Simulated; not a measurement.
# Cl2H4NOSn with multiplicity 2: two geometries relaxed

Are the two ends of the reaction (atom abstraction by a radical) separate minima, and which lies lower? Each is relaxed from a guess. Meant to form: H2–N7; to break: Sn1–H2. The start is a guess near the saddle point, from which both ends are pulled out.

Method: UKS PBE-D4/def2-SVP.

### Step 1. Starting point

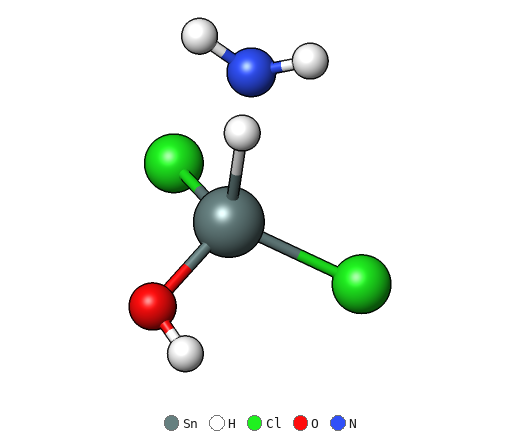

Start, viewed from a free direction; tin teal, hydrogen white, chlorine green, oxygen red, nitrogen blue.

Structure file:

```xyz
9

Sn    0.0000    0.0000    0.0000
H     0.0000    0.0000    1.9900
Cl    2.2726    0.0000   -0.8025
O    -0.9232    1.5994   -0.6527
H    -1.8810    1.3686   -0.8751
Cl   -1.1351   -1.9666   -0.8025
N     0.0000    0.0000    3.3500
H    -0.4960   -0.7725    3.8800
H     0.4960    0.7725    3.8800
```

### Step 2. A restrained relaxation towards end A

Springs on the bonds that form and break draw the guess towards this end; the thresholds are loose.

Input file input.yaml:

```yaml
crystal:
  periodic: [false, false, false]
  atoms:
    - { symbol: Sn, position_ang: [0.0, 0.0, 0.0] }
    - { symbol: H, position_ang: [0.0, 0.0, 1.99] }
    - { symbol: Cl, position_ang: [2.2726, 0.0, -0.8025] }
    - { symbol: O, position_ang: [-0.9232, 1.5994, -0.6527] }
    - { symbol: H, position_ang: [-1.881, 1.3686, -0.8751] }
    - { symbol: Cl, position_ang: [-1.1351, -1.9666, -0.8025] }
    - { symbol: "N", position_ang: [0.0, 0.0, 3.35] }
    - { symbol: H, position_ang: [-0.496, -0.7725, 3.88] }
    - { symbol: H, position_ang: [0.496, 0.7725, 3.88] }
magnetization:
  spin_polarized: true
  initial_magnetization: 1
basis:
  gaussian: { orbitals: def2-SVP }
hamiltonian:
  xc: pbe
  dispersion: d4
relax:
  f_tol: 0.15
  max_steps: 25
  restrain:
    - { distance: [1, 6], at: 2.26, k: 30.0 }
    - { distance: [0, 1], at: 1.74, k: 30.0 }
```

Started as:

```
$ dft run input.yaml --threads 4 --pin off --max-ram 5120MiB --backend cpu --events-out ev --progress --plain --runs-dir out
```

The program printed, cut to the lines that bear on the results:

```text
Warning: RAYON_NUM_THREADS=4 ignored (pool sized by the plan → 4); use --threads N
[...]
Functional definition: PBE
[...]
1228 factors; their error is unknown
[...]
mean field -34454.28792269 eV, -1266.1717272039 hartree, gradient 1.6e-5 eV, S^2 0.752690; 6 other end points of the search recorded, 0 dependent functions left out
[...]
reference -34454.28796577 eV, -1266.1717287870 hartree; 38, 37 occupied and 72, 73 virtual orbitals, 1228 factors
relax step   1: F+E_penalty+E_count = -34454.49793785 eV  Δ(F+E_penalty+E_count) = +0.000e0 eV  max|allowed force component| = 3.751e0 eV/Å  E_restraint = 13.08750000 eV  max|allowed force component, restraints' pulls added| = 3.075e1 eV/Å  Δτ_max = 0.0000 Å  (176 SCF iters, accepted)
[...]
relax step   4: F+E_penalty+E_count = -34453.88879743 eV  Δ(F+E_penalty+E_count) = -2.460e-1 eV  max|allowed force component| = 1.878e0 eV/Å  E_restraint = 0.04441872 eV  max|allowed force component, restraints' pulls added| = 1.337e0 eV/Å  Δτ_max = 0.1942 Å  (38 SCF iters, accepted)
[...]
relax step   7: F+E_penalty+E_count = -34454.29092562 eV  Δ(F+E_penalty+E_count) = -4.009e-2 eV  max|allowed force component| = 2.080e-1 eV/Å  E_restraint = 0.00527401 eV  max|allowed force component, restraints' pulls added| = 5.874e-1 eV/Å  Δτ_max = 0.2000 Å  (32 SCF iters, accepted)
[...]
relax step  13: F+E_penalty+E_count = -34454.35494789 eV  Δ(F+E_penalty+E_count) = -1.439e-2 eV  max|allowed force component| = 1.467e-1 eV/Å  E_restraint = 0.00067292 eV  max|allowed force component, restraints' pulls added| = 8.463e-2 eV/Å  Δτ_max = 0.1500 Å  (34 SCF iters, accepted)
  distance H 1 - N 6 = 2.2554 Å
  distance Sn 0 - H 1 = 1.7351 Å
1228 factors; their error is unknown
[...]
mean field -34454.15899994 eV, -1266.1669893799 hartree, gradient 1.2e-5 eV, S^2 0.752916; 1 other end points of the search recorded, 0 dependent functions left out
[...]
reference -34454.15904498 eV, -1266.1669910351 hartree; 38, 37 occupied and 72, 73 virtual orbitals, 1228 factors
Total energy: -34454.35499293 eV, -1266.1741919896 hartree
Atom 0 at    -0.164788     0.039400    -0.067149 Å, force    -0.015456     0.019884     0.133701 eV/Å
Atom 1 at    -0.143464     0.128084     1.665594 Å, force     0.010276    -0.025081    -0.014913 eV/Å
Atom 2 at     2.002583     0.072985    -1.030301 Å, force     0.013285    -0.005680     0.009084 eV/Å
Atom 3 at    -1.188906     1.579837    -0.813495 Å, force    -0.051381    -0.007423    -0.082442 eV/Å
Atom 4 at    -1.404368     1.414942    -1.755045 Å, force     0.042285     0.019898     0.084628 eV/Å
Atom 5 at    -1.179795    -1.932906    -0.908142 Å, force    -0.000274    -0.010397     0.007690 eV/Å
Atom 6 at    -0.058116     0.007832     3.916157 Å, force    -0.006890     0.000401    -0.146667 eV/Å
Atom 7 at    -0.113463    -0.887609     4.450458 Å, force     0.002403     0.007123     0.000240 eV/Å
Atom 8 at     0.583617     0.578836     4.509123 Å, force     0.005753     0.001274     0.008678 eV/Å
Dipole moment:     0.034151     0.012124     0.811526 e Å
```

Wall time 35 s (4 threads of Arm Neoverse V1, shared host); peak memory 0.28 GiB.

The steps of the relaxation:

| step | energy from step 1 (eV) | largest force component (eV/Å) |
| --- | --- | --- |
| 1 | 0.0000 | 3.7506 |
| 2 | 0.5827 | 2.3809 |
| 3 | 0.8552 | 2.6900 |
| 4 | 0.6091 | 1.8784 |
| 5 | 0.3112 | 1.0041 |
| 6 | 0.2471 | 0.6538 |
| 7 | 0.2070 | 0.2080 |
| 8 | 0.1909 | 0.2320 |
| 9 | 0.1689 | 0.1745 |
| 10x | 0.2025 | 1.6407 |
| 11 | 0.1573 | 0.1328 |
| 12 | 0.1574 | 0.7109 |
| 13 | 0.1430 | 0.1467 |

Step 1 is the start. 1 step was tried and not accepted (10; marked x where the table lists them). Energies and forces in the table leave out the springs, which the log lists apart; the run stops on the force with the springs' pull added.

After: Bond lengths: Sn1–H2 1.735 Å, Sn1–Cl3 2.372 Å, Sn1–O4 1.995 Å, O4–H5 0.980 Å, Sn1–Cl6 2.372 Å, N7–H8 1.044 Å, N7–H9 1.044 Å. Angles: H2–Sn1–Cl3 113.2°, H2–Sn1–O4 109.9°, H2–Sn1–Cl6 113.7°, Cl3–Sn1–O4 107.8°, Cl3–Sn1–Cl6 105.0°, O4–Sn1–Cl6 106.8°, Sn1–O4–H5 110.0°, H8–N7–H9 102.2°.

### Step 3. Pulling towards end B

Springs on the bonds that form and break draw the guess towards this end; the thresholds are loose.

input.yaml: that of step 2 with these lines changed.

```diff
@@ -24,3 +24,5 @@
   restrain:
-    - { distance: [1, 6], at: 2.26, k: 30.0 }
-    - { distance: [0, 1], at: 1.74, k: 30.0 }
+    - { distance: [1, 6], at: 1.06, k: 30.0 }
+    - { distance: [0, 1], at: 2.94, k: 30.0 }
+output:
+  orbitals: {}
```

Started as:

```
$ dft run input.yaml --threads 4 --pin off --max-ram 5120MiB --backend cpu --events-out ev --progress --plain --runs-dir out
```

The program printed, cut to the lines that bear on the results:

```text
Warning: RAYON_NUM_THREADS=4 ignored (pool sized by the plan → 4); use --threads N
[...]
[... 1 set-up line as earlier in the session ...]
[...]
1228 factors; their error is unknown
[...]
mean field -34454.28792269 eV, -1266.1717272039 hartree, gradient 1.6e-5 eV, S^2 0.752690; 6 other end points of the search recorded, 0 dependent functions left out
[...]
reference -34454.28796577 eV, -1266.1717287870 hartree; 38, 37 occupied and 72, 73 virtual orbitals, 1228 factors
relax step   1: F+E_penalty+E_count = -34454.49793785 eV  Δ(F+E_penalty+E_count) = +0.000e0 eV  max|allowed force component| = 3.751e0 eV/Å  E_restraint = 14.88750000 eV  max|allowed force component, restraints' pulls added| = 4.125e1 eV/Å  Δτ_max = 0.0000 Å  (176 SCF iters, accepted)
[...]
relax step   9: F+E_penalty+E_count = -34456.28783160 eV  Δ(F+E_penalty+E_count) = -5.146e-2 eV  max|allowed force component| = 7.296e-1 eV/Å  E_restraint = 0.00166200 eV  max|allowed force component, restraints' pulls added| = 4.509e-1 eV/Å  Δτ_max = 0.2000 Å  (35 SCF iters, accepted)
[...]
relax step  10: F+E_penalty+E_count = -34456.32731446 eV  Δ(F+E_penalty+E_count) = -3.948e-2 eV  max|allowed force component| = 5.349e-1 eV/Å  E_restraint = 0.00588918 eV  max|allowed force component, restraints' pulls added| = 2.029e-1 eV/Å  Δτ_max = 0.1353 Å  (33 SCF iters, accepted)
  distance H 1 - N 6 = 1.0402 Å
  distance Sn 0 - H 1 = 2.9399 Å
[...]
1228 factors; their error is unknown
[...]
mean field -34456.11283072 eV, -1266.2387913367 hartree, gradient 2.7e-5 eV, S^2 0.751664; 0 other end points of the search recorded, 0 dependent functions left out
[...]
reference -34456.11287222 eV, -1266.2387928620 hartree; 38, 37 occupied and 72, 73 virtual orbitals, 1228 factors
```

[end of part 1 of 2]
